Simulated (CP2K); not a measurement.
# NEXAFS of vinylacetylene from linear-response TDDFT

Where do the core excitations of vinylacetylene lie (C K edge), and which settings decide that?

Method: linear-response TDDFT with core-valence separation, all-electron GAPW, in CP2K 2026.2.

**1. Starting point**

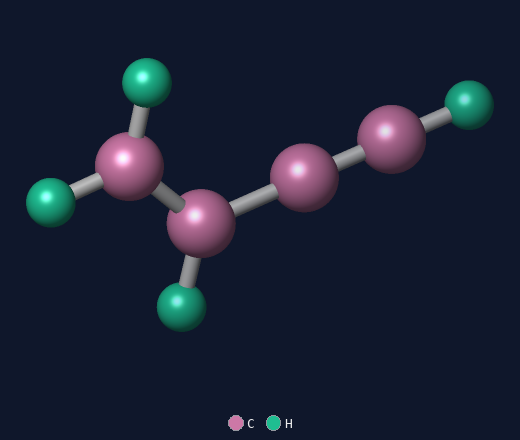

The cell as given, tilted (carbon pink, hydrogen teal).

Bond lengths: C1–C2 1.337 Å, C2–C3 1.419 Å, C3–C4 1.200 Å, C1–H5 1.086 Å, C1–H6 1.085 Å, C2–H7 1.086 Å, C4–H8 1.065 Å. Angles: C1–C2–C3 121.5°, C1–C2–H7 120.3°, C3–C2–H7 118.1°, C2–C1–H5 121.7°, C2–C1–H6 120.6°, H5–C1–H6 117.6°, C2–C3–C4 179.8°, C3–C4–H8 179.9°.

**2. Geometry**

The start structure is a rough guess, built from the bonding pattern.

Input file run.inp:

```
&GLOBAL
  PROJECT mol
  RUN_TYPE GEO_OPT
  PRINT_LEVEL LOW
  PREFERRED_DIAG_LIBRARY SCALAPACK
&END GLOBAL
&MOTION
  &GEO_OPT
    OPTIMIZER BFGS
    MAX_ITER 60
    MAX_FORCE 6.0E-4
    MAX_DR 6.0E-3
    RMS_DR 3.0E-3
  &END GEO_OPT
&END MOTION
&FORCE_EVAL
  &DFT
    BASIS_SET_FILE_NAME BASIS_MOLOPT_UZH
    POTENTIAL_FILE_NAME POTENTIAL_UZH
    CHARGE 0
    &MGRID
      CUTOFF 320
      REL_CUTOFF 40
    &END MGRID
    &SCF
      EPS_SCF 1.0E-6
      MAX_SCF 60
    &END SCF
    &XC
      &XC_FUNCTIONAL PBE
      &END XC_FUNCTIONAL
    &END XC
  &END DFT
  &SUBSYS
    &CELL
      ABC 13 13 13
      PERIODIC XYZ
    &END CELL
    &TOPOLOGY
      &CENTER_COORDINATES
      &END CENTER_COORDINATES
    &END TOPOLOGY
    &COORD
      C    -1.125700    0.741200    0.539300
      C    -0.609400   -0.357400   -0.020800
      C     0.769600   -0.448000   -0.344500
      C     1.935100   -0.528700   -0.619800
      H    -0.512600    1.607400    0.769100
      H    -2.182100    0.794700    0.780700
      H    -1.244300   -1.210500   -0.240700
      H     2.969500   -0.598800   -0.863500
    &END COORD
    &KIND C
      BASIS_SET TZV2P-MOLOPT-PBE-GTH-q4
      POTENTIAL GTH-PBE-q4
    &END KIND
    &KIND H
      BASIS_SET TZV2P-MOLOPT-PBE-GTH-q1
      POTENTIAL GTH-PBE-q1
    &END KIND
  &END SUBSYS
&END FORCE_EVAL
```

Command:

```bash
> OMP_NUM_THREADS=2 cp2k.psmp -i run.inp -o run.out
```

Numbers of over 12 decimals in the logs are rounded to 6 here.

What it wrote:

```text
 [... set-up and first SCF ...]
    16 DIIS/Diag.  0.71E-06    1.3     0.00000086       -25.0266517499 -6.11E-13
  *** SCF run converged in    16 steps ***
  Electronic density on regular grids:        -20.0000000000       -0.0000000000
  Core density on regular grids:               19.9999999984       -0.0000000016
  Total charge density on r-space grids:       -0.0000000016
  Total charge density g-space grids:          -0.0000000016
  Overlap energy of the core charge distribution:               1.79428e-05
[...]
Total charge density on r-space grids:       -0.0000000016
  Total charge density g-space grids:          -0.0000000016
  Overlap energy of the core charge distribution:               1.33811e-05
  Self energy of the core charge distribution:                -58.952079
  Core Hamiltonian energy:                                     18.440389
  Hartree energy:                                              23.737785
  Exchange-correlation energy:                                 -8.253689
  Total energy:                                               -25.027581
 ENERGY| Total FORCE_EVAL ( QS ) energy [hartree]            -25.027581
```

It took 3 min on 2 threads of Arm Neoverse V1, shared host; peak memory 1.1 GiB.

The optimisation converged. Bond lengths (Å): C1–C2 1.346, C2–C3 1.420, C3–C4 1.216, C–H 1.069 to 1.094.

**3. C K edge, PBEh(45%), aug-cc-pVDZ**

One atom of each bonding pattern is excited: C1 (bonded to C and 2 H), C2 (bonded to 2 C and H), C3 (bonded to 2 C) and C4 (bonded to C and H).

Input file run.inp:

```
&GLOBAL
  PROJECT mol
  RUN_TYPE ENERGY
  PRINT_LEVEL LOW
  PREFERRED_DIAG_LIBRARY SCALAPACK
&END GLOBAL
&FORCE_EVAL
  &DFT
    BASIS_SET_FILE_NAME EMSL_BASIS_SETS
    POTENTIAL_FILE_NAME POTENTIAL
    AUTO_BASIS RI_XAS MEDIUM
    CHARGE 0
    &MGRID
      CUTOFF 300
      REL_CUTOFF 50
      NGRIDS 5
    &END MGRID
    &QS
      METHOD GAPW
    &END QS
    &POISSON
      PERIODIC NONE
      PSOLVER WAVELET
    &END POISSON
    &SCF
      SCF_GUESS ATOMIC
      EPS_SCF 1.0E-07
      MAX_SCF 60
    &END SCF
    &XC
      &XC_FUNCTIONAL
        &HYB_GGA_XC_PBEH
          _BETA 0.45
        &END HYB_GGA_XC_PBEH
      &END XC_FUNCTIONAL
      &HF
        FRACTION 0.45
        &MEMORY
          MAX_MEMORY 3600
        &END MEMORY
      &END HF
    &END XC
    &XAS_TDP
      &DONOR_STATES
        DEFINE_EXCITED BY_INDEX
        ATOM_LIST 1 2 3 4
        STATE_TYPES 1s 1s 1s 1s
        N_SEARCH 4
        LOCALIZE
      &END DONOR_STATES
      TAMM_DANCOFF T
      N_EXCITED 30
      GRID C 150 200
      &KERNEL
        RI_REGION 3
        &XC_FUNCTIONAL
          &HYB_GGA_XC_PBEH
            _BETA 0.45
          &END HYB_GGA_XC_PBEH
        &END XC_FUNCTIONAL
        &EXACT_EXCHANGE
          FRACTION 0.45
        &END EXACT_EXCHANGE
      &END KERNEL
    &END XAS_TDP
    &LOCALIZE
    &END LOCALIZE
  &END DFT
  &SUBSYS
    &CELL
      ABC 14 14 14
      PERIODIC NONE
    &END CELL
    &TOPOLOGY
      &CENTER_COORDINATES
      &END CENTER_COORDINATES
    &END TOPOLOGY
    &COORD
      C    -1.154064    0.754485    0.556927
      C    -0.589883   -0.326117   -0.013195
      C     0.786504   -0.431125   -0.345657
      C     1.959227   -0.553948   -0.643095
      H    -0.568656    1.640135    0.801298
      H    -2.218229    0.768608    0.786224
      H    -1.208161   -1.197610   -0.245656
      H     2.993262   -0.654428   -0.896847
    &END COORD
    &KIND C
      BASIS_SET aug-cc-pVDZ
      POTENTIAL ALL
    &END KIND
    &KIND H
      BASIS_SET aug-cc-pVDZ
      POTENTIAL ALL
    &END KIND
  &END SUBSYS
&END FORCE_EVAL
```

What it wrote:

```text
[banner, memory and clock lines left out]
 [... set-up lines ...]
 [... banner ...]
 TOTAL NUMBERS AND MAXIMUM NUMBERS
  Total number of            - Atomic kinds:                                   2
                             - Atoms:                                          8
                             - Shell sets:                                    52
                             - Shells:                                        56
                             - Primitive Cartesian functions:                 96
                             - Cartesian basis functions:                    136
                             - Spherical basis functions:                    128
  Maximum angular momentum of the orbital basis functions:                     2
 SCF PARAMETERS         Density guess:                                    ATOMIC
                        max_scf:                                              60
                        max_scf_history:                                       0
                        max_diis:                                              4
                        eps_scf:                                        1.00E-07
                        eps_scf_history:                                0.00E+00
                        eps_diis:                                       1.00E-01
                        eps_eigval:                                     1.00E-05
                        level_shift [a.u.]:                             0.000000
                        Mixing method:                           DIRECT_P_MIXING
                        No outer SCF
 Extrapolation method: initial_guess
 Number of electrons:                                                         28
 Number of occupied orbitals:                                                 14
 Number of molecular orbitals:                                                14
 Number of orbital functions:                                                128
 Number of independent orbital functions:                                    128
 SCF WAVEFUNCTION OPTIMIZATION
  Step     Update method      Time    Convergence         Total energy    Change
     1 P_Mix/Diag. 0.40E+00    6.5     1.53910424      -155.4198401567 -1.55E+02
     2 P_Mix/Diag. 0.40E+00    2.9     0.84115643      -154.9501460927  4.70E-01
     3 P_Mix/Diag. 0.40E+00    2.9     0.49223701      -154.7470220382  2.03E-01
     4 P_Mix/Diag. 0.40E+00    2.8     0.29513143      -154.6563021559  9.07E-02
     5 P_Mix/Diag. 0.40E+00    2.8     0.17910316      -154.6135824975  4.27E-02
     6 P_Mix/Diag. 0.40E+00    2.8     0.11148580      -154.5923081159  2.13E-02
     7 P_Mix/Diag. 0.40E+00    2.9     0.07131734      -154.5811656670  1.11E-02
     8 DIIS/Diag.  0.19E-02    2.8     0.05193483      -154.5750866861  6.08E-03
     9 DIIS/Diag.  0.12E-03    2.8     0.00014100      -154.5668893902  8.20E-03
    10 DIIS/Diag.  0.56E-04    2.9     0.00010937      -154.5668894352 -4.50E-08
    11 DIIS/Diag.  0.17E-03    2.9     0.00006922      -154.5668894389 -3.72E-09
    12 DIIS/Diag.  0.76E-05    2.8     0.00000600      -154.5668894488 -9.86E-09
    13 DIIS/Diag.  0.39E-05    2.9     0.00000215      -154.5668894489 -5.22E-11
    14 DIIS/Diag.  0.11E-05    2.9     0.00000159      -154.5668894489 -1.10E-11
    15 DIIS/Diag.  0.80E-06    2.9     0.00000046      -154.5668894489 -1.65E-12
    16 DIIS/Diag.  0.11E-06    2.9     0.00000026      -154.5668894489 -6.25E-13
    17 DIIS/Diag.  0.97E-07    2.9     0.00000005      -154.5668894489  0.00E+00
  *** SCF run converged in    17 steps ***
  Electronic density on regular grids:        -20.5409367616        7.4590632384
  Core density on regular grids:               28.0000000000       -0.0000000000
  Hard and soft densities (Lebedev):         -155.8940289725     -148.4349654484
  Total Rho_soft + Rho1_hard - Rho1_soft      -28.0000002858
  Total charge density (r-space):              -0.0000002858
  Total Rho_soft + Rho0_soft (g-space):        -0.0000003274
  Overlap energy of the core charge distribution:               5.83373e-05
  Self energy of the core charge distribution:               -122.092882
  Core Hamiltonian energy:                                    -27.674467
  Hartree energy:                                              50.116093
  Exchange-correlation energy:                                 -5.071127
  Hartree-Fock Exchange energy:                                -9.914856
  GAPW| Exc from hard and soft atomic rho1:                    -7.897938
  GAPW| local Eh = 1 center integrals:                        -32.031772
  Total energy:                                              -154.566889
  !===========================================================================!
  !                              XAS TDP                                      !
  !    Starting TDDFPT driven X-rays absorption spectroscopy calculations     !
  !===========================================================================!
  # Create and initialize the XAS_TDP environment
 LOCALIZE| The spread relative to a set of orbitals is computed
 LOCALIZE| Orbitals to be localized: Those with index between          1 and        4
 LOCALIZE| Spread defined by the Berry phase operator
 LOCALIZE| Optimal unitary transformation generated by Jacobi algorithm
  XAS_TDP| Reference calculation: Restricted Closed-Shell Kohn-Sham
  XAS_TDP| Tamm-Dancoff Approximation (TDA): On
  XAS_TDP| Transition Dipole Representation: VELOCITY
  XAS_TDP| EPS_PGF_XAS: 1.0E-05 (= EPS_PGF_ORB)
  XAS_TDP| EPS_FILTER: 1.0E-10
  XAS_TDP| Radial Grid(s) Info: Kind,  na,  nr
                                   C, 150, 200
  XAS_TDP| RI Region's Radius:  3.00 Ang
  XAS_TDP| XC Kernel Functional(s) used for the kernel:
 [... set-up lines ...]
  XAS_TDP| Exact Exchange Kernel: Yes
  EXACT_EXCHANGE| Scale: 0.450
  EXACT_EXCHANGE| Potential : Coulomb
  EXACT_EXCHANGE| EPS_SCREENING: 1.0E-08
  XAS_TDP| Overlap matrix occupation:  1.00
  # Localizing core orbitals for better identification
    Spread Functional     sum_in -w_i ln(|z_in|^2)    sum_in w_i(1-|z_in|^2)
                          sum_in w_i(1-|z_in|^2)/n
    Initial Spread (Berry) :                 0.6829777174        0.6811642712
                                             0.1702910678
    Localization by iterative Jacobi rotation
    Localization  for spin   1 converged in      2 iterations
    Spread Functional     sum_in -w_i ln(|z_in|^2)    sum_in w_i(1-|z_in|^2)
                          sum_in w_i(1-|z_in|^2)/n
    Total Spread (Berry) :                   0.3938632492        0.3934989000
                                             0.0983747250
  # Diagonalize localized MOs wrt the KS matrix in the subspace of each excited
    atom for better donor state identification.
  # Assign the relevant subset of the    4  lowest energy MOs to excited atoms
                    Associated    Associated        Distance to   MO spread (Ang^2)
  Spin  MO index    atom index     atom kind    MO center (Ang)   -w_i ln(|z_ij|^2)
     1         1             2             C          6.430E-05           2.757E-02
     1         2             1             C          6.694E-06           2.757E-02
     1         3             3             C          2.053E-05           2.758E-02
     1         4             4             C          2.890E-05           2.758E-02
  # Integrating the xc kernel on the atomic grids ...
      Excited atom, natoms in RI_REGION:
                 1                    6
                 2                    7
                 3                    7
                 4                    4
  # Computing the RI 3-center Coulomb integrals ...
  # Computing the RI 3-center Exchange integrals for batch    1(/   2) of 2 atoms of kind: C
  # Start of calculations for donor state of type 1s for atom   2 of kind C
    The following localized MO(s) have been associated with the donor state(s)
    based on the overlap with the components of a minimal STO basis:
                                             Spin   MO index     overlap(sum)
                                                1          1          0.98592
    The next best overlap for spin 1 is 0.00000 for MO with index    1
    Mulliken population analysis retricted to the associated MO(s) yields:
                                                  Spin  MO index     charge
                                                     1         1      0.985
    Calculations done:
    First singlet XAS excitation energy (eV):                281.290030
  # Start of calculations for donor state of type 1s for atom   3 of kind C
    The following localized MO(s) have been associated with the donor state(s)
    based on the overlap with the components of a minimal STO basis:
                                             Spin   MO index     overlap(sum)
                                                1          3          0.98531
    The next best overlap for spin 1 is 0.00000 for MO with index    1
    Mulliken population analysis retricted to the associated MO(s) yields:
                                                  Spin  MO index     charge
                                                     1         3      0.984
    Calculations done:
    First singlet XAS excitation energy (eV):                281.716831
  # Computing the RI 3-center Exchange integrals for batch    2(/   2) of 2 atoms of kind: C
  # Start of calculations for donor state of type 1s for atom   1 of kind C
    The following localized MO(s) have been associated with the donor state(s)
    based on the overlap with the components of a minimal STO basis:
                                             Spin   MO index     overlap(sum)
                                                1          2          0.98792
    The next best overlap for spin 1 is 0.00000 for MO with index    1
    Mulliken population analysis retricted to the associated MO(s) yields:
                                                  Spin  MO index     charge
                                                     1         2      0.987
    Calculations done:
    First singlet XAS excitation energy (eV):                280.549394
  # Start of calculations for donor state of type 1s for atom   4 of kind C
    The following localized MO(s) have been associated with the donor state(s)
    based on the overlap with the components of a minimal STO basis:
                                             Spin   MO index     overlap(sum)
                                                1          4          0.98409
    The next best overlap for spin 1 is 0.00000 for MO with index    1
    Mulliken population analysis retricted to the associated MO(s) yields:
                                                  Spin  MO index     charge
                                                     1         4      0.983
    Calculations done:
    First singlet XAS excitation energy (eV):                281.365355
  !===========================================================================!
  !     End of TDDFPT driven X-rays absorption spectroscopy calculations      !
  !===========================================================================!
 ENERGY| Total FORCE_EVAL ( QS ) energy [hartree]           -154.566889
```

The job ended after 69 s (2 threads; peak memory 1.7 GiB; 1.9 min of CPU time).

128 basis functions. The leading line of an atom is its first one with 35 % of the strongest within 2.5 eV of its lowest line over the strength cut. The first lines with a strength over 0.0015, states within 0.01 eV together:

```
                    atom  energy (eV)  states  strength, one atom
C1 (bonded to C and 2 H)       280.55       1              0.0515
                               284.38       1              0.0054
                               284.94       1              0.0165
                               285.55       1              0.0034
                               285.86       1              0.0031
                               286.10       1              0.0072
                               286.24       1              0.0019
C2 (bonded to 2 C and H)       281.29       1              0.0443
                               284.62       1              0.0079
                               285.82       1              0.0054
                               286.30       1              0.0128
                               286.71       2              0.0021
                               287.16       1              0.0039
                               287.34       1              0.0024
      C3 (bonded to 2 C)       281.72       1              0.0283
                               282.21       1              0.0521
                               284.86       2              0.0302
                               286.03       1              0.0019
                               287.96       1              0.0042
                               288.07       1              0.0040
                               288.48       1              0.0044
  C4 (bonded to C and H)       281.37       1              0.0422
                               282.19       1              0.0471
                               284.39       1              0.0056
                               285.02       1              0.0049
                               285.45       1              0.0031
                               285.78       2              0.0020
                               286.12       1              0.0109
```

On this uncorrected scale the thresholds (GW2X ionisation energy less its shift, from the run below) lie at C1 286.4, C2 286.8, C3 286.3 and C4 286.1 eV; lines above them are discretised continuum.

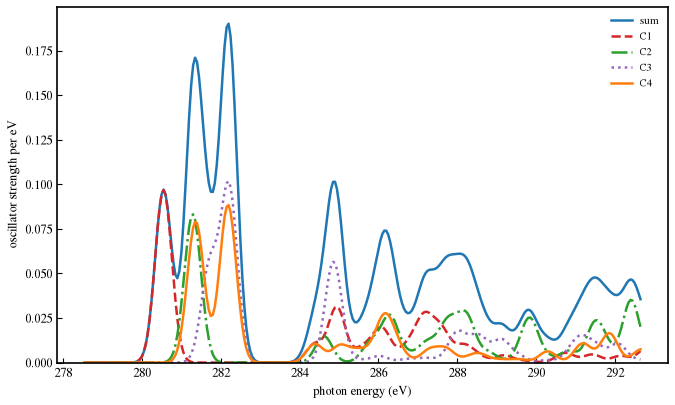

The C K spectrum of all atoms, Gaussian full width 0.5 eV.

[end of part 1 of 2]

[Banner, clock and machine lines of the logs are left out without a mark of their own.]

[Logs are printed without paths, hosts, clocks, repeated set-up lines and the standing remarks that a program may print on its own settings, such as how far it seeks lower states.]

[Hosts, paths, dates, database ids (printed as entryN), source tags and the programs' standing remarks are cut or masked in the printed files.]
